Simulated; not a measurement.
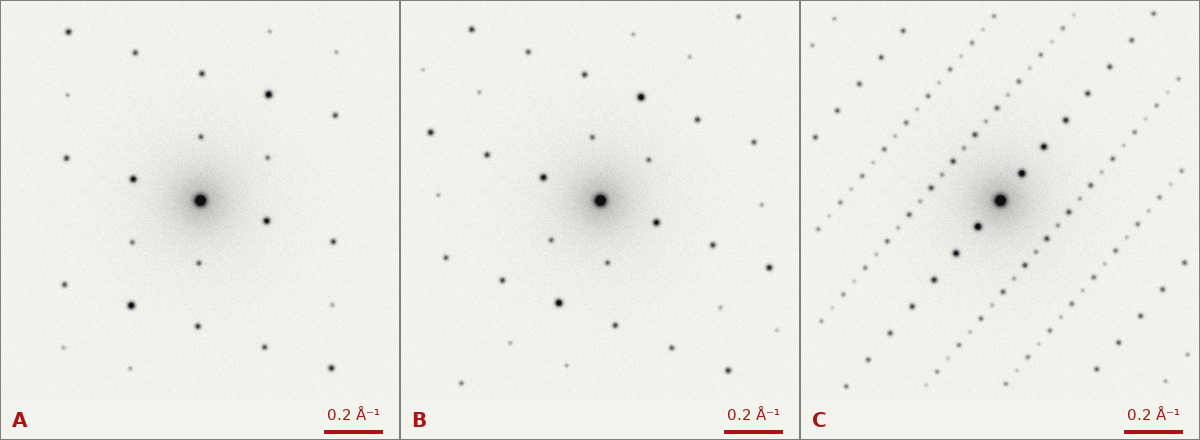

Kinematic zone-axis patterns, calculated for 120 keV electrons with B = 0.5 Å².

All three come from AcSb, space group P6_3/mmc (No. 194), a = 5.428 Å, c = 16.559 Å (hexagonal axes). Structure: the geometry relaxed at fixed volume with DFT PBEsol, scalar-relativistic, plane waves, PAW; the starting structure was generated, so it need not be a known form of this composition.

### Assign the zone axes [100], [101], [311] to A, B and C.

A is [311]: oblique net of 0 1 -1 at d = 4.52 Å and -1 1 2 at d = 4.09 Å, at 73.5°. B is [101]: centred rectangular net of 0 1 0 at d = 4.70 Å and 1 0 -1 at d = 4.52 Å, at 61.2°. C is [100]: rectangular net of 0 0 1 (itself extinct) at d = 16.56 Å and 0 1 0 at d = 4.70 Å, at 90.0°.

Time and hardware: the PBEsol fixed-volume relaxation behind this (4 atoms in its input) took 21 s of wall time on 4 threads of Arm Neoverse V1. The host was shared, so the time is rough. The program was a development build.
